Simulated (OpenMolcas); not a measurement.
**CH3F2Si (SMILES C[Si](F)F): a chain of runs**

We compute the energy (ROHF/ANO-RCC-MB), then the energy (CASSCF(3,3)/ANO-RCC-VDZP), then an energy scan (CASPT2(3,3)/ANO-RCC-VDZP), then an energy scan (SC-NEVPT2(3,3)/ANO-RCC-VDZP), then the energy along one coordinate (MC-PDFT[tPBE](3,3)/ANO-RCC-VDZP) of CH3F2Si. 

The results are computed with OpenMolcas 26.06.

**1. The system as given**

CH3F2Si has 7 atoms, charge 0, and is taken as a doublet. SMILES: `C[Si](F)F`. The coordinates come from a PBE0-D4/def2-TZVP relaxation.

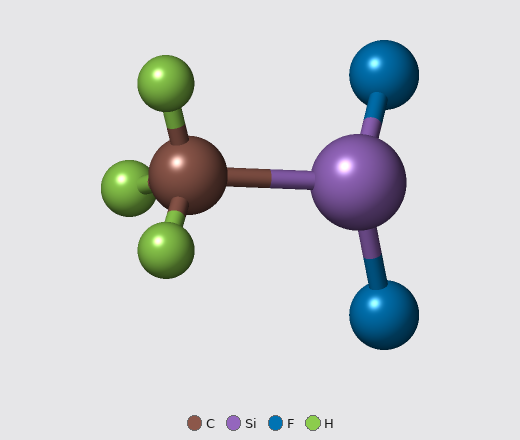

Viewed from a chosen angle; carbon brown, silicon purple, fluorine blue, hydrogen green.

**2. The energy at ROHF/ANO-RCC-MB (DKH2) (run 1)**

Contents of input.xyz:

```xyz
7

C     -0.274200     0.729000    -0.218000
Si     0.785100    -0.790400    -0.045500
F      1.077400    -1.037600     1.505800
F     -0.050900    -2.056800    -0.546000
H     -0.539200     0.893800    -1.263500
H      0.252700     1.607700     0.157300
H     -1.189800     0.586300     0.364200
```

Contents of step1.input:

```
* CH3F2Si Hartree-Fock
&gateway
coord=input.xyz
basis=ANO-RCC-MB
group=NoSym
&seward
&scf
uhf
spin=2
prorbitals=0
&rasscf
fileorb=$Project.UnaOrb
spin=2
nactel=1 0 0
inactive=20
ras2=1
outorbitals=Canonical
orblisting=Nothing
```

Launch:

```
$ export MOLCAS_MEM=1860
$ pymolcas step1.input > step1.log
```

Log (excerpt; [...] marks lines left out):

```text
--- Start Module: gateway ---
[...]
--- Stop Module: gateway /rc=_RC_ALL_IS_WELL_ ---
[...]
      Basis functions           27
[...]
--- Start Module: scf ---
[...]
       Convergence after  12 Iterations
[...]
::    Total SCF energy                               -528.1071145757
[...]
      Total spin, S                                     0.5015221289
[...]
--- Stop Module: scf /rc=_RC_ALL_IS_WELL_ ---
--- Start Module: rasscf ---
[...]
      Number of active orbitals                  1
[...]
      Spin quantum number                      0.5
[...]
      Active orbitals                            1
[...]
      Number of CSFs                             1
[...]
      Number of root(s) required                 1
[...]
      Convergence after  7 iterations
[...]
      printout of CI-coefficients larger than  0.05 for root  1
      energy=    -528.106452
      conf/sym  1     Coeff  Weight
             1  u   1.00000 1.00000
      Natural orbitals and occupation numbers for root  1
      sym 1:   1.000000
      ************************************************************************************************************************
      *                                                    Final results                                                     *
[...]
::    RASSCF root number  1 Total energy:   -528.10645221
[...]
      Total electronic charge=   41.000000
      Total            charge=   -0.000000
[...]
      Dipole Moment (debye):
      Origin of the operator (angstrom)=    0.4530   -0.8524    0.1679
                   X=  7.6355E-01               Y=  2.1781E+00               Z= -1.5014E+00           Total=  2.7534E+00
      Quadrupole Moment (debye*angstrom):
[...]
--- Stop Module: rasscf /rc=_RC_ALL_IS_WELL_ ---
[...]
```

Wall time 3.9 s (1 thread of Intel Xeon Platinum 8375C at 2.90GHz (Ice Lake), shared host); peak memory 0.38 GiB.

**3. A single-point energy at CASSCF(3,3)/ANO-RCC-VDZP (DKH2, RICD fitting) (run 2)**

input.xyz is that of step 2.

Contents of step2.input:

```
* CH3F2Si CASSCF
>>> EXPORT MOLCAS_PRINT=2
&GATEWAY
COORD = input.xyz
BASIS = ANO-RCC-MB
GROUP = NoSym
&SEWARD
&RASSCF
FILEORB = $CurrDir/step1.RasOrb
ALTER = 2
1 11 20
1 22 27
SPIN = 2
NACTEL = 3 0 0
INACTIVE = 19
RAS2 = 3
ORBLISTING = Nothing
>>> COPY $Project.RunFile RUNFIL1
>>> COPY $Project.RasOrb INPORB
&GATEWAY
COORD = input.xyz
BASIS = ANO-RCC-VDZP
GROUP = NoSym
RICD
&SEWARD
>>> COPY $Project.RunFile RUNFIL2
&EXPBAS
&RASSCF
FILEORB = $Project.ExpOrb
SPIN = 2
NACTEL = 3 0 0
INACTIVE = 19
RAS2 = 3
ORBLISTING = Nothing
```

Launch:

```
$ export MOLCAS_MEM=1860
$ pymolcas step2.input > step2.log
```

Log (excerpt; [...] marks lines left out):

```text
--- Start Module: gateway ---
[...]
      Basis functions           27
[...]
      Number of active orbitals                  3
[...]
      Spin quantum number                      0.5
[...]
      Active orbitals                            3
[...]
      Number of CSFs                             8
[...]
      Number of root(s) required                 1
[...]
      Convergence after 20 iterations
[...]
      printout of CI-coefficients larger than  0.05 for root  1
      energy=    -528.120594
      conf/sym  111     Coeff  Weight
             1  2u0   0.99557 0.99117
             8  0u2   0.09386 0.00881
      Natural orbitals and occupation numbers for root  1
      sym 1:   1.982355   1.000001   0.017644
      ************************************************************************************************************************
      *                                                    Final results                                                     *
[...]
::    RASSCF root number  1 Total energy:   -528.12059407
[...]
      Basis functions           75
[...]
      Convergence after 15 iterations
[...]
::    RASSCF root number  1 Total energy:   -528.42507915
[...]
      Total electronic charge=   41.000000
      Total            charge=   -0.000000
[...]
```

It took 9 s on 1 thread of Intel Xeon Platinum 8375C at 2.90GHz (Ice Lake), shared host; peak memory 0.38 GiB.

[end of part 1 of 4]
